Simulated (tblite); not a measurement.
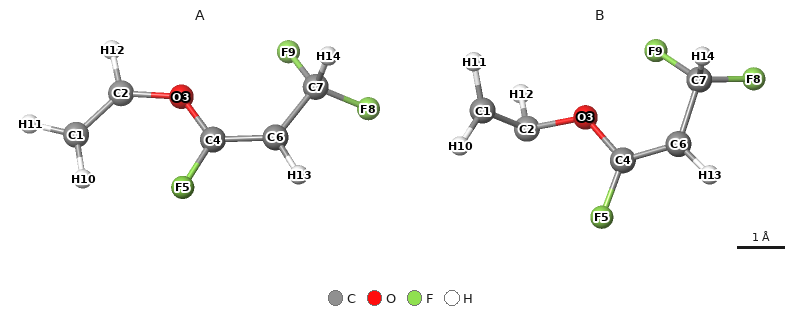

Two geometries of C₅H₅F₃O (charge +1, multiplicity 2), drawn at one scale. One is the start of a relaxation, the other its converged end. Style: ball-and-stick. Shown at a tilt.

Method: GFN2-xTB geometry optimisation, gas phase (tblite). 

Which geometry has the lower energy?

Structure A is the relaxed one. Over 101 geometry steps the energy falls by 347.0 kJ/mol. The largest move after the best rigid fit is that of H11, 1.85 Å. By element the largest moves are H 1.85 Å, C 0.95 Å, F 0.94 Å, O 0.55 Å. Among the contacts that change: C1–C2 1.515 → 1.351 Å, O3–C4 1.389 → 1.302 Å, C2–O3 1.396 → 1.342 Å, C4–C6 1.316 → 1.365 Å. Bond angles that change, for instance: C1–C2–O3 105.1° → 129.0°, C1–C2–H12 106.6° → 122.0°, C4–C6–C7 118.5° → 124.8°. The run took 0.49 s on 1 thread of Arm Neoverse V2 (shared host).
